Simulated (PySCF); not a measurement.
## Electronic structure of SF (charge −1) in real space

```xyz
2

S     0.0000    0.0000   -0.6489
F     0.0000    0.0000    1.0921
```

Theory: PBE0/aug-cc-pVDZ(-PP), non-relativistic Hamiltonian with scalar-relativistic core potentials where named, at a bond length of 1.741 Å (PySCF 2.14.0).

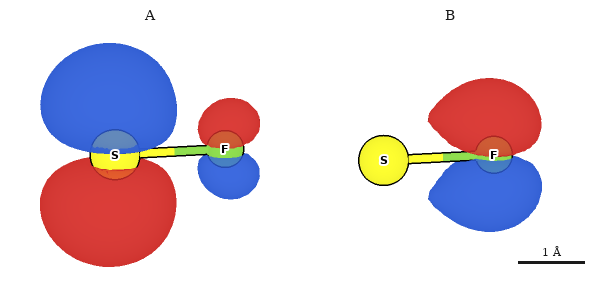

Figure 1. Two frontier orbitals, each drawn at the value that holds 80 % of its norm (blue and red are the two phases), in no order; of a degenerate pair one member is drawn.

Label each orbital by symmetry, say whether it is occupied, and order them by energy.

Orbital B: π, occupied, −5.69 eV; mainly on F (90 %).
Orbital A: π, occupied, −0.09 eV; mainly on S (95 %).

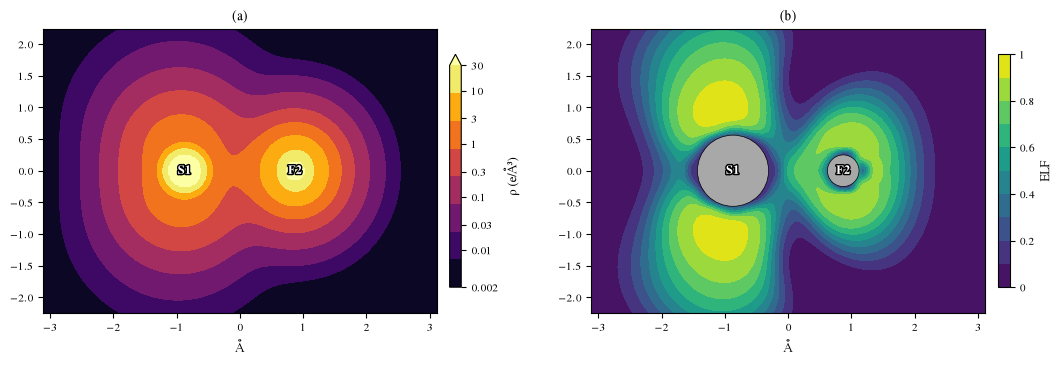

Figure 2. (a) total electron density; (b) electron localisation function on a plane that holds the molecular axis. Grey discs cover the atomic cores in the ELF map.

Describe what can be read from this map.

The plane passes through S and F nuclei. S–F (1.74 Å): the density is about 0.97 e/Å³ at the midpoint; the ELF peaks at about 0.80 in the valence shell of F, 0.5 Å from its nucleus, and is about 0.60 at the midpoint. The ELF also peaks beside S1 and F2, away from the bonds: lone-pair regions.
